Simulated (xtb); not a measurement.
# [ZnH8O4]2+ ([Zn(H2O)4]2+): GFN1-xTB

We compute energy and gradient of [ZnH8O4]2+ ([Zn(H2O)4]2+). 

Program for the calculation: xtb 6.7.1.

9 further runs of the same task are left out: 9 set aside as unsound or not needed.

## 1. The system as given

[ZnH8O4]2+ has 13 atoms, charge +2, and is taken as a singlet. As SMILES, `[OH2]->[Zn+2](<-[OH2])(<-[OH2])<-[OH2]`. Geometry: optimised at GFN1-xTB.

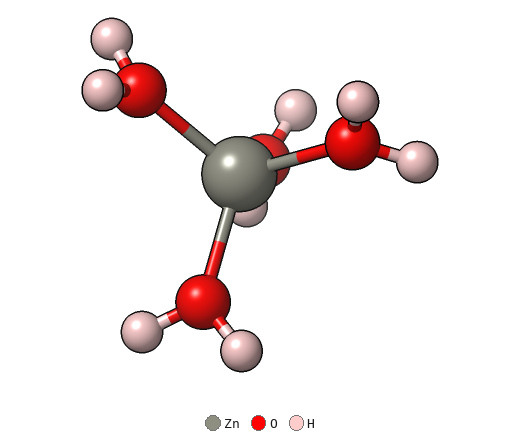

The structure, seen from a chosen angle (zinc grey, oxygen red, hydrogen pink).

## 2. Energy and gradient at GFN1-xTB

The input, xtb.inp:

```
$chrg 2
$spin 0
$end
```

The input, start.xyz:

```xyz
13
H8O4Zn
Zn     0.000042    -0.000571     0.000613
O      0.234657     0.144334     1.887660
H      0.422864     0.937746     2.405397
H      0.167364    -0.562994     2.542050
O      1.694094     0.108568    -0.868349
H      2.527575     0.418781    -0.491334
H      1.918102    -0.154827    -1.770254
O     -1.118374     1.422410    -0.600010
H     -1.940542     1.741759    -0.206275
H     -0.971533     2.000644    -1.359726
O     -0.810162    -1.675114    -0.418938
H     -1.717864    -1.828293    -0.711745
H     -0.406223    -2.552451    -0.409089
```

Run with:

```console
$ xtb --gfn 1 --grad --acc 1 -I xtb.inp -- start.xyz | tee xtb.out
```

What it wrote:

```text
* xtb version 6.7.1
[...]
          :  # basis functions                  36          :
[...]
          :  # electrons                        32          :
[...]
          :  Hamiltonian                  GFN1-xTB          :
[...]
          :  net charge                          2          :
          :  unpaired electrons                  0          :
[...]
   *** convergence criteria satisfied after 7 iterations ***
[...]
         ::                     SUMMARY                     ::
         :::::::::::::::::::::::::::::::::::::::::::::::::::::
         :: total energy             -22.908263137019 Eh    ::
         :: gradient norm              0.000075623227 Eh/a0 ::
         :: HOMO-LUMO gap              7.788453914694 eV    ::
         ::.................................................::
         :: SCC energy               -23.051379464469 Eh    ::
         :: -> electrostatic           0.453589332764 Eh    ::
         :: repulsion energy           0.146668888568 Eh    ::
         :: dispersion energy         -0.003552561117 Eh    ::
         :: halogen bond corr.         0.000000000000 Eh    ::
         :: add. restraining           0.000000000000 Eh    ::
         :: total charge               2.000000000000 e     ::
         :::::::::::::::::::::::::::::::::::::::::::::::::::::
[...]
        16        2.0000           -0.8736889             -23.7743 (HOMO)
        17                         -0.5874685             -15.9858 (LUMO)
[...]
     #   Z sym  total        # sym  WBO       # sym  WBO       # sym  WBO
 ---------------------------------------------------------------------------
     1  30 Zn   1.736 --     2 O    0.415     8 O    0.415     5 O    0.415
                            11 O    0.415
     2   8 O    2.062 --     3 H    0.802     4 H    0.802     1 Zn   0.415
     3   1 H    0.814 --     2 O    0.802
     4   1 H    0.814 --     2 O    0.802
     5   8 O    2.062 --     7 H    0.802     6 H    0.802     1 Zn   0.415
     6   1 H    0.814 --     5 O    0.802
     7   1 H    0.814 --     5 O    0.802
     8   8 O    2.062 --     9 H    0.802    10 H    0.802     1 Zn   0.415
     9   1 H    0.814 --     8 O    0.802
    10   1 H    0.814 --     8 O    0.802
    11   8 O    2.062 --    13 H    0.802    12 H    0.802     1 Zn   0.415
    12   1 H    0.814 --    11 O    0.802
[...]
          | TOTAL ENERGY              -22.908263137019 Eh   |
          | GRADIENT NORM               0.000075623227 Eh/α |
          | HOMO-LUMO GAP               7.788453914694 eV   |
           -------------------------------------------------
[...]
```

Standard error:

```text
normal termination of xtb
```

Wall time 0.24 s (1 thread of Intel Xeon at 2.50GHz (Skylake/Cascade Lake), shared host).

## 3. What came out

Level: GFN1-xTB.

| quantity | value |
| --- | --- |
| total energy | -22.90826 Eh |
| HOMO energy | -23.77 eV |
| LUMO energy | -15.99 eV |
| HOMO–LUMO gap | 7.79 eV |
| dispersion energy | -9.33 kJ/mol |
| largest force on an atom | 0.002 eV/Å |

**Reading.** Mulliken charges run from -0.60 on O8 to +0.96 on Zn1.
